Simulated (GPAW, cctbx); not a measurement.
# Ge: does the functional change the density? PBE, LDA, RPBE and r²SCAN

Ge, hexagonal, space group P6₃/mmc (No. 194), a = 4.077 Å and c = 6.692 Å. The same cell was run with PBE, LDA, RPBE and r²SCAN in GPAW, and the bars show how far three structure factors of the conventional cell lie from those by PBE. The cell and the atoms were relaxed with PBE first. Core electrons are frozen as in free atoms, for r²SCAN as in those by PBE.

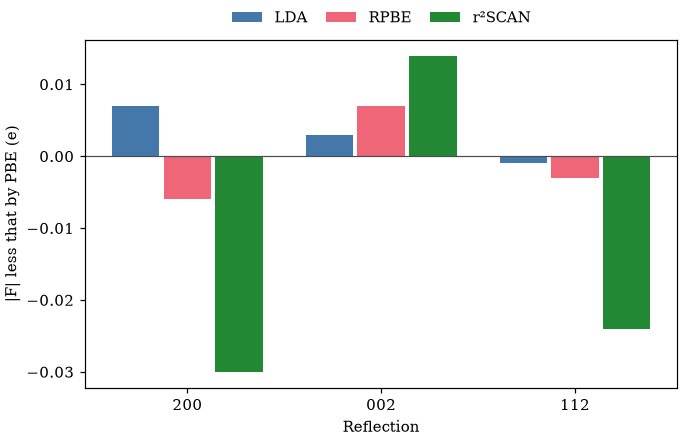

| functional | F(200) (e) | F(002) (e) | F(112) (e) |
| --- | --- | --- | --- |
| PBE | 44.825 | 78.008 | 63.095 |
| LDA | 44.832 | 78.011 | 63.094 |
| RPBE | 44.819 | 78.015 | 63.092 |
| r²SCAN | 44.795 | 78.022 | 63.071 |

The largest difference is −0.030 e, by r²SCAN on 200. For comparison, bonding itself changes |F| of 200 by −0.422 e with PBE, so the choice of functional is a small correction to it. This is not the usual form of Ge, which has the space group Fd3̄m.

Unless a measurement is named, the values are calculated.

Wall times of the underlying runs (Ge), on shared hosts:

| program | run | level | atoms | k-mesh | cutoff | hardware | runs | wall time |
| --- | --- | --- | --- | --- | --- | --- | --- | --- |
| GPAW | SCF and density | PBE | 4 | 5×5×3 | 450 eV | 8 MPI ranks of Arm Neoverse V2 | 1 | 3.6 s |
| GPAW | SCF and density | LDA | 4 | 5×5×3 | 450 eV | 8 MPI ranks of Arm Neoverse V2 | 1 | 3.5 s |
| cctbx | structure factors | – | – | – | – | 1 thread of Arm Neoverse V2 | 3 | 0.24 to 0.25 s each |
| GPAW | SCF and density | RPBE | 4 | 5×5×3 | 450 eV | 8 MPI ranks of Arm Neoverse V2 | 1 | 3.6 s |
| GPAW | SCF and density | r2SCAN | 4 | 5×5×3 | 450 eV | 8 MPI ranks of Arm Neoverse V2 | 1 | 15 s |

Each time is that of one step. Some steps read the files of earlier runs, which need not all be listed here.
